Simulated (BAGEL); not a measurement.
**FCI/STO-3G (density fitting with qzvpp-jkfit) run of MgO (magnesium oxide)**

Aim: the vertical electron affinity of MgO (magnesium oxide) at FCI/STO-3G (density fitting with qzvpp-jkfit), from 2 runs. 

The results are computed with BAGEL 1.2.2.

1 further run of the same task is left out (it didn't finish).

**1. The structure to begin with**

MgO has 2 atoms, charge 0, and is taken as a singlet. As SMILES, `[O]=[Mg]`. The shape comes from GFN2-xTB, which is rough for such elements, and wasn't checked as a minimum.

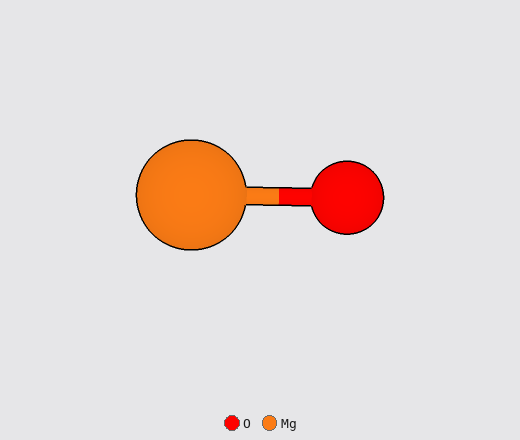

Viewed from a chosen angle; oxygen red, magnesium orange.

**2. A single-point energy at FCI/STO-3G (density fitting with qzvpp-jkfit)**

Input file calc.json:

```json
{ "bagel": [

{
  "title": "molecule",
  "basis": "sto-3g",
  "df_basis": "qzvpp-jkfit",
  "angstrom": "true",
  "geometry": [
    { "atom": "O", "xyz": [    0.000000,    0.000000,    0.000000 ] },
    { "atom": "Mg", "xyz": [    0.000000,    0.000000,    1.641970 ] }
  ]
},
{ "title": "hf" },
{ "title": "fci", "nstate": 1, "ncore": 2 }

]}
```

Run with:

```
$ BAGEL_NUM_THREADS=1 BAGEL calc.json > calc.out
```

The log of the run:

```text
* using 1 threads per process

  ===============================================================
  ===============================================================

  *** Geometry ***

  { "atom" : "O", "xyz" : [      0.000000,      0.000000,      0.000000 ] },
  { "atom" : "Mg", "xyz" : [      0.000000,      0.000000,      3.102874 ] },

  Number of auxiliary basis functions:      189

  Since a DF basis is specified, we compute 2- and 3-index integrals:
    o Being stored without compression. Storage requirement is 0.000 GB

  Number of basis functions:       14
  Number of electrons      :       20

    * METHOD: MOLECULE                             0.02

  *** RHF ***

  === Nuclear Repulsion ===
    30.9390623607

      * DIIS with orbital gradients will be used.

  === RHF iteration (sto-3g) ===
      0       -270.49704542          0.05238773           0.00
      1       -270.02972352          0.13903650           0.00
      2       -270.75121327          0.01640612           0.00
[... 7 lines of this table left out ...]
     10       -270.76920533          0.00000000           0.00
    * SCF iteration converged.

    * Permanent dipole moment:
           (   -0.000000,     0.000000,    -2.052726) a.u.

    * METHOD: HF                                   0.03

  ---------------------------
        FCI calculation
  ---------------------------

  Performs exactly the same way as Knowles & Handy 1984 CPL

  o alpha-beta strings
      length:           990
  o size of the space
      determinant space:  245025
      spin-adapted space: 70785

  o single displacement lists (alpha)
      length:         19800
  o single displacement lists (beta)
      length:         19800

     guess   0:   closed 11111111....         open ............

  === FCI iteration ===

      0  0      -270.76920533     9.11e-04      0.33
      1  0      -270.87528007     5.13e-04      0.32
      2  0      -270.89780632     2.64e-04      0.31
[... 16 lines of this table left out ...]
     19  0      -270.90680128     5.99e-10      0.32
    ** throwing out 1 trial vectors **
     20  0      -270.90680128     2.75e-10      0.32
    ** throwing out 1 trial vectors **
     21  0      -270.90680128     1.27e-10      0.36
    ** throwing out 1 trial vectors **
     22  0 *    -270.90680128     6.57e-11      0.31

     * ci vector, state   0, <S^2> = -0.0000
       22222222....     0.9078258653
       2222222.2...    -0.2856785325
       22222a2bab..    -0.0755013312
       22222b2aba..    -0.0755013312
       222222aba.b.     0.0755013312
       222222bab.a.     0.0755013312
       22222b22.a..     0.0689085152
       22222a22.b..     0.0689085152
       222222a2..b.    -0.0689085152
       222222b2..a.    -0.0689085152
       2222222a...b     0.0542634224
       2222222b...a     0.0542634224

    * METHOD: FCI                                  7.64

  ===============================================================
```

It took 8.1 s on 1 thread of Arm Neoverse V2, shared host; peak memory 0.41 GiB.

**3. The doublet anion at the same level**

Input file input.json:

```json
{ "bagel" : [

{
  "title" : "molecule",
  "basis" : "sto-3g",
  "df_basis" : "qzvpp-jkfit",
  "angstrom" : "true",
  "geometry" : [
    { "atom" : "O", "xyz" : [    0.000000,    0.000000,    0.000000 ] },
    { "atom" : "Mg", "xyz" : [    0.000000,    0.000000,    1.641970 ] }
  ]
},
{
  "title" : "hf"
},
{
  "title" : "fci",
  "nstate" : 1,
  "charge" : -1,
  "ncore" : 2,
  "nspin" : 1
}

]}
```

Run with:

```
$ BAGEL_NUM_THREADS=1 BAGEL input.json > input.out
```

The log of the run:

```text
* using 1 threads per process

  ===============================================================
  ===============================================================

  *** Geometry ***

  { "atom" : "O", "xyz" : [      0.000000,      0.000000,      0.000000 ] },
  { "atom" : "Mg", "xyz" : [      0.000000,      0.000000,      3.102874 ] },

  Number of auxiliary basis functions:      189

  Since a DF basis is specified, we compute 2- and 3-index integrals:
    o Being stored without compression. Storage requirement is 0.000 GB

  Number of basis functions:       14
  Number of electrons      :       20

    * METHOD: MOLECULE                             0.02

  *** RHF ***

  === Nuclear Repulsion ===
    30.9390623607

      * DIIS with orbital gradients will be used.

  === RHF iteration (sto-3g) ===
      0       -270.49704542          0.05238773           0.00
      1       -270.02972352          0.13903650           0.00
      2       -270.75121327          0.01640612           0.00
[... 7 lines of this table left out ...]
     10       -270.76920533          0.00000000           0.00
    * SCF iteration converged.

    * Permanent dipole moment:
           (   -0.000000,     0.000000,    -2.052726) a.u.

    * METHOD: HF                                   0.03

  ---------------------------
        FCI calculation
  ---------------------------

  Performs exactly the same way as Knowles & Handy 1984 CPL

  o alpha-beta strings
      length:           715
  o size of the space
      determinant space:  108900
      spin-adapted space: 56628

  o single displacement lists (alpha)
      length:          7920
  o single displacement lists (beta)
      length:         19800

     guess   0:   closed 11111111....         open ........1...

  === FCI iteration ===

      0  0      -270.46913281     1.27e-03      0.14
      1  0      -270.56716735     5.97e-04      0.14
      2  0      -270.58064917     3.00e-04      0.14
[... 16 lines of this table left out ...]
     19  0      -270.58621037     2.32e-10      0.17
    ** throwing out 1 trial vectors **
     20  0 *    -270.58621037     7.54e-11      0.14

     * ci vector, state   0, <S^2> = 0.7500
       22222222a...    -0.9274631005
       222222b2a.a.    -0.1086833896
       22222b22aa..     0.1086833896
       22222b2a2a..    -0.1046466647
       222222ba2.a.     0.1046466647
       2222222ab..a     0.0897620295
       22222a22ab..    -0.0847801308
       222222a2a.b.     0.0847801308
       2222222ba..a     0.0738352329
       22222a2a2b..     0.0720719423
       222222aa2.b.    -0.0720719423
       2222222.a2..    -0.0577199852
       2222222.a.2.    -0.0577199852
       2222222a.2..     0.0562886352
       2222222a..2.     0.0562886352
       2222222a2...    -0.0547293414

    * METHOD: FCI                                  3.07

  ===============================================================
```

It took 3.6 s on 1 thread of Arm Neoverse V2, shared host; peak memory 0.2 GiB.

**4. Outcome**

Level: FCI/STO-3G (density fitting with qzvpp-jkfit), 2 core orbitals frozen.

| quantity | value |
| --- | --- |
| singlet MgO: total energy | -270.90680 Eh |
| doublet anion: total energy | -270.58621 Eh |
| vertical electron affinity (to the doublet anion) | -8.724 eV |

**Reading.** The anion lies 8.72 eV (201 kcal/mol) above the neutral: the electron isn't bound at this level, and such a value depends on the basis. Without diffuse functions anions come out too high. In a minimal basis such a difference can be off by several eV, whatever the method.
